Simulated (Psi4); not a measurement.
**UHF/def2-TZVP run of CH3O2 (SMILES [O]CO)**

Aim: the energy change on altering one bond length of CH3O2 at UHF/def2-TZVP, from 2 runs. 

The results are computed with Psi4 1.11.

## Step 1: The system as given

CH3O2: 6 atoms, total charge 0, spin state doublet. As SMILES, `[O]CO`. Geometry: relaxed at GFN2-xTB.

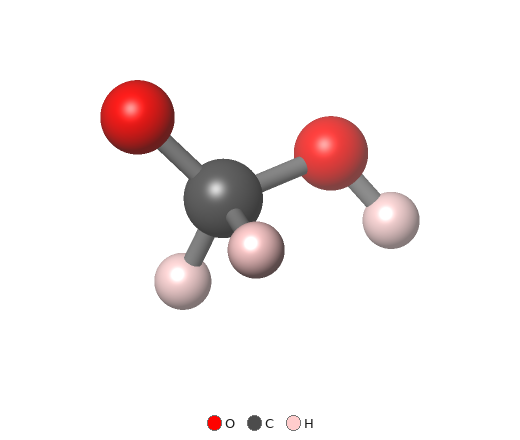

The structure, seen from a chosen angle (oxygen red, carbon dark grey, hydrogen pink).

## Step 2: The energy at UHF/def2-TZVP

The input, job.in:

```
memory 1600 MB

molecule system {
  0 2
  O     -0.193990    -1.510370     0.420690
  C      0.064160    -0.349870    -0.032000
  O     -0.574870     0.729090     0.596020
  H     -0.146480    -0.288940    -1.145900
  H      1.181630    -0.149820    -0.032830
  H     -0.330460     1.569910     0.194010
  symmetry c1
  no_reorient
  no_com
}

set reference uhf
set puream true
set e_convergence 1e-09
set d_convergence 1e-08
set scf_type pk
set maxiter 200

result, w = energy("scf/def2-TZVP", return_wfn=True)
oeprop(w, "LOWDIN_CHARGES", "WIBERG_LOWDIN_INDICES", "MAYER_INDICES")
print_variables()
```

Command:

```
$ psi4 -n 1 job.in job.out
```

job.out, shortened:

```text
[...]
  Running in c1 symmetry.
[...]
  Nuclear repulsion =   75.039384000907205
[...]
  Multiplicity = 2
[...]
  Nalpha       = 13
  Nbeta        = 12
[...]
   @UHF iter   2:  -189.25468041104418   -9.90957e-02   3.93491e-03 ADIIS/DIIS
[...]
   @UHF iter  20:  -189.35611922473350   -7.84723e-11   8.32799e-09 DIIS
[...]
   @S^2 Expected:                7.500000000E-01
[...]
```

It took 7.8 s on 1 thread of Intel Xeon Platinum 8375C at 2.90GHz (Ice Lake), shared host; peak memory 0.48 GiB.

## Step 3: The distorted shape: energy and forces at UHF/def2-TZVP

The input, ch3o2.xyz:

```xyz
6
CH3O2
O     -0.230646    -1.636474     0.480982
C      0.027504    -0.475974     0.028292
O     -0.611526     0.602986     0.656312
H     -0.183136    -0.415044    -1.085608
H      1.144974    -0.275924     0.027462
H     -0.330460     1.569910     0.194010
```

The input, job.py:

```python
import psi4

psi4.set_memory(1600000000)
psi4.set_num_threads(1)
psi4.core.set_output_file('ch3o2.out', False)

with open('ch3o2.xyz') as f:
    atoms = ''.join(f.readlines()[2:])
molecule = psi4.geometry('0 2\n' + atoms + 'symmetry c1')

psi4.set_options({
    'basis': 'def2-TZVP',
    'reference': 'uhf',
    'puream': True,
    'e_convergence': 1e-09,
    'd_convergence': 1e-08,
    'scf_type': 'pk',
    'maxiter': 200,
})

E, wfn = psi4.gradient('hf', return_wfn=True)
print('gradient / Eh bohr^-1')
print(E.np.round(6))
print(f'energy = {wfn.energy():.10f} Eh')
```

Command:

```
$ python job.py
```

ch3o2.out, shortened:

```text
[...]
  Running in c1 symmetry.
[...]
  Nuclear repulsion =   74.312846903695117
[...]
  Multiplicity = 2
[...]
  Nalpha       = 13
  Nbeta        = 12
[...]
   @UHF iter   1:  -189.12485892704311   -6.68637e-01   4.96967e-03 DIIS/ADIIS
[...]
   @UHF iter  22:  -189.33479068352020   -5.18128e-11   5.94455e-09 DIIS
[...]
   @S^2 Expected:                7.500000000E-01
[...]
    Number of basis functions: 111
[...]
  -Total Gradient:
     Atom            X                  Y                   Z
    ------   -----------------  -----------------  -----------------
       1        0.015432802701     0.041580732109    -0.023637229276
       2       -0.043699360099    -0.083100430452     0.062592800617
       3       -0.019617569413    -0.084772402119     0.034619523609
       4        0.003495486420     0.010412884453    -0.020988227289
       5        0.018651731220     0.012036146511    -0.008270274032
       6        0.025736909171     0.103843069498    -0.044316593630
[...]
```

Standard output:

```text
gradient / Eh bohr^-1
[[ 0.015433  0.041581 -0.023637]
 [-0.043699 -0.0831    0.062593]
 [-0.019618 -0.084772  0.03462 ]
 [ 0.003495  0.010413 -0.020988]
 [ 0.018652  0.012036 -0.00827 ]
 [ 0.025737  0.103843 -0.044317]]
energy = -189.3347906835 Eh
```

Wall time 14 s (1 thread of Intel Xeon Platinum 8375C at 2.90GHz (Ice Lake), shared host); peak memory 0.48 GiB.

## Step 4: Outcome

Level: UHF/def2-TZVP.

| quantity | value |
| --- | --- |
| first shape: total energy | -189.35612 Eh |
| first shape: dipole moment | 3.08 D |
| first shape: HOMO energy (highest over α and β) | -12.13 eV |
| first shape: LUMO energy (lowest over α and β) | 2.03 eV |
| first shape: ⟨S²⟩ | 0.766 |
| distorted shape: total energy | -189.33479 Eh |
| distorted shape: dipole moment | 3.20 D |
| distorted shape: HOMO energy (highest over α and β) | -12.04 eV |
| distorted shape: LUMO energy (lowest over α and β) | 2.05 eV |
| distorted shape: ⟨S²⟩ | 0.766 |
| distorted shape: largest force on an atom | 5.955 eV/Å |
| energy change with the O3–H6 bond stretched from 0.963 to 1.108 Å | 0.580 eV |

In words: With the O3–H6 bond stretched from 0.963 to 1.108 Å the energy rises by 0.58 eV (13.4 kcal/mol). The first shape isn't relaxed at this level, so the change isn't measured from a minimum.
